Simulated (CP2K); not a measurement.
# Acetyl fluoride: bond lengths and angles

Acetyl fluoride (C₂H₃FO), its geometry optimised with PBE in CP2K. Hydrogen atoms carry no label.

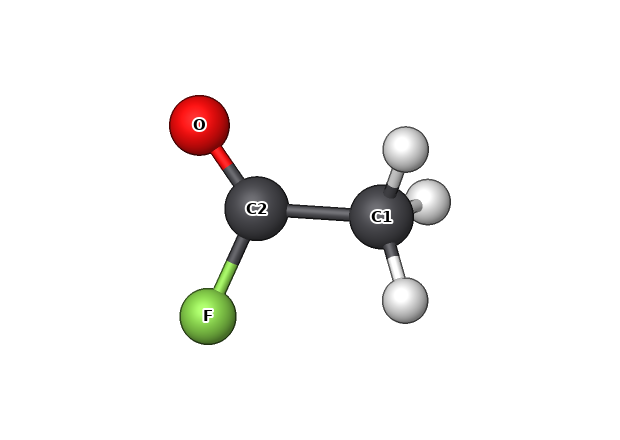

All atoms other than hydrogen lie in one plane, to within 0.01 Å. Among the bonds without hydrogen the shortest is a C–O bond with 1.197 Å, the longest a C–C bond with 1.497 Å.

| bond | length (Å) |
| --- | --- |
| C1–C2 | 1.497 |
| C2–F | 1.399 |
| C2–O | 1.197 |

```
  angle  degrees
C1–C2–F    111.3
C1–C2–O    128.7
 F–C2–O    120.0
```

The run (CP2K, relaxation, PBE, C2H3FO, 7 atoms, basis TZV2P-MOLOPT) took 72 s on 2 threads of Arm Neoverse V1, shared host.
